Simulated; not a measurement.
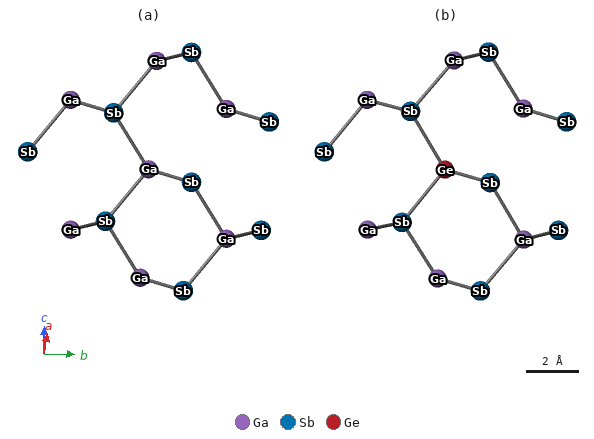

Left: perfect GaSb. Right: the same region with one point defect, after relaxing the atoms in a supercell of 64 sites. Style: ball-and-stick. Shown: the atoms within 6.0 Å of one point, in a slice 4.2 Å thick across the line of sight, from a free direction.

Theory: DFT, PBEsol, PAW, plane waves. Set-up: plane-wave cutoff 420 eV; k-point mesh 1 × 1 × 1; mesh shifted by (0.25, 0.25, 0.25); no spin polarisation. Fermi-Dirac smearing of 0.01 eV. A uniform background neutralises the charged cell. The axes drawn are those of the host's conventional cell.

> Which defect is it?

A gallium atom is replaced by germanium.

The charge state of the cell is −1.

> How does the lattice respond?

In the host the Ga atom has 4 Sb at 2.65 Å; the Ge atom ends with 4 Sb at 2.68 to 2.71 Å. Of the host's atoms, an antimony atom moves furthest from its site, by 0.07 Å.

Limits of the set-up: the cell is charged, on a uniform background, and energies carry no finite-size correction.

Cost: the run behind this (64 atoms in its input, 3 SCF iterations) needed 9.8 s of wall time on one NVIDIA GB300 GPU, with 8 threads of Arm Neoverse V2. The machine was shared, so the time is rough. The program was a development build.
